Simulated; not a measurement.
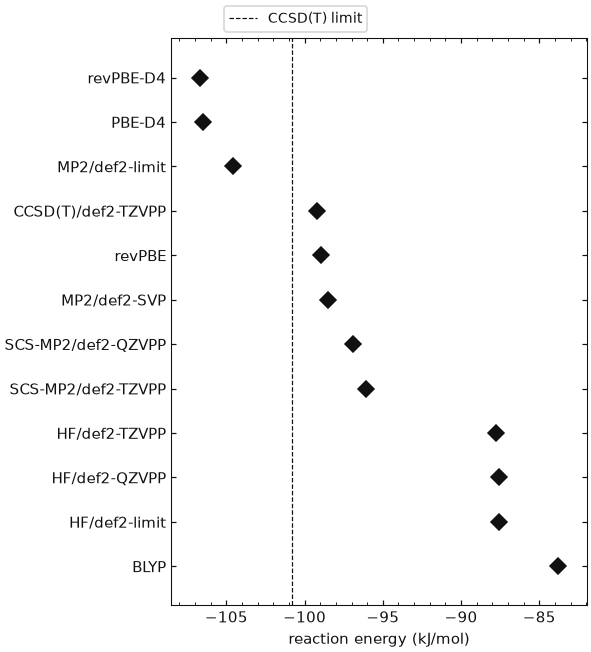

Electronic reaction energy of CH₇BSi₂ ([SiH3]B1C[SiH2]1) → CH₇BSi₂ (B1C[SiH2][SiH2]1) (SMILES in brackets) at several levels (functionals in def2-TZVPP unless a basis is named), isolated molecules at PBE0-D4 triple-zeta geometries, minima by their frequencies, no zero-point or thermal terms. The line is frozen-core CCSD(T) at the basis limit (MP2 extrapolated from triple and quadruple zeta, plus CCSD(T) less MP2 in a smaller set). No dispersion term is added to revPBE and BLYP. The distance of CCSD(T)/def2-TZVPP, MP2/def2-SVP, SCS-MP2/def2-QZVPP and SCS-MP2/def2-TZVPP to the limit includes basis error.

### What range do the values span, the line included?

From −106.7 kJ/mol (revPBE-D4) to −83.8 kJ/mol (BLYP).

### Give the values.

| level | kJ/mol | less CCSD(T) limit |
| --- | --- | --- |
| revPBE-D4 | −106.7 | −5.8 |
| PBE-D4 | −106.5 | −5.6 |
| MP2/def2-limit | −104.6 | −3.7 |
| CCSD(T)/def2-TZVPP | −99.2 | 1.6 |
| revPBE | −98.9 | 1.9 |
| MP2/def2-SVP | −98.5 | 2.3 |
| SCS-MP2/def2-QZVPP | −96.9 | 3.9 |
| SCS-MP2/def2-TZVPP | −96.1 | 4.8 |
| HF/def2-TZVPP | −87.8 | 13.0 |
| HF/def2-QZVPP | −87.6 | 13.3 |
| HF/def2-limit | −87.5 | 13.3 |
| BLYP | −83.8 | 17.0 |
| CCSD(T) limit | −100.8 | 0.0 |
